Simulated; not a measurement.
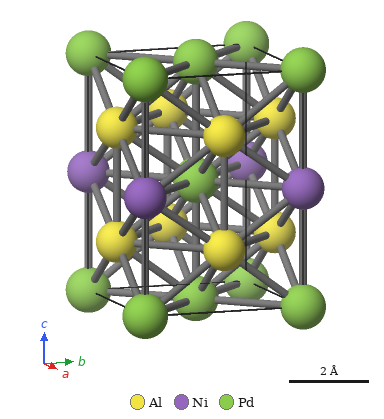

We look at a ball-and-stick model of the crystal slightly off an axis. The frame is the conventional unit cell; atoms at its boundary are shown with their periodic copies. Cell: a = 4.28 Å, b = 4.28 Å, c = 6.12 Å, α = 90.00°, β = 90.00°, γ = 90.00°.

The model was built from a structure type filled with these elements by a generator (whether the compound takes this form wasn't checked). Earlier steps of the study, as a rule a relaxation of our own, may have changed the cell and positions, so they can lie some per cent off the listed ones. The program was used for an electronic-structure calculation on it.

> Describe the crystal.

Chemical formula Al4NiPd3. The symmetry is that of P4/mmm (No. 123), on a primitive tetragonal lattice. Content of the cell: 4 Al, 1 Ni, 3 Pd (Z = 1). With all contacts inside bonding distance counted, the coordination numbers are Al 13, Ni 14 and Pd 14.

Theory: DFT PBE, scalar-relativistic, plane waves, PAW. Numerical settings: a basis cut at 420 eV, k-mesh 10×10×6, Gaussian smearing of 0.1 eV, no spin polarisation (a spin-restricted run, not always the ground state).

> Does it come out as a metal, or with a gap?

A metal: bands cross the Fermi level.

> How are the electrons shared out in a Bader analysis?

Al +1.65 e; Ni -1.22 e; Pd -2.09 to -1.59 e.

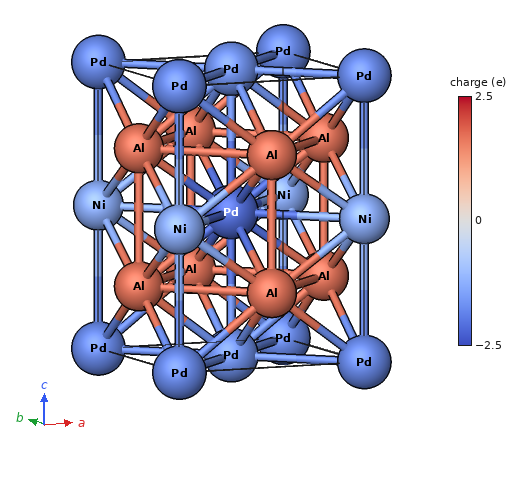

The atoms coloured by those charges. The run's cell of 8 atoms is drawn.

> Are forces and stress small enough to call this relaxed?

Yes. All forces vanish to within 0.01 eV/Å. The pressure is 0.0 GPa, close to zero.

The PBE single point behind this (8 atoms in its input) needed 4.6 min of wall time on one thread of Intel Xeon at 2.5 GHz (Skylake/Cascade Lake), with a peak memory of 0.87 GiB. The command was `dft run input.yaml --threads 1 --pin off --max-ram 2560MiB --backend cpu --events-out ev --progress --plain --runs-dir out`. The host was shared, and the program was a development build.
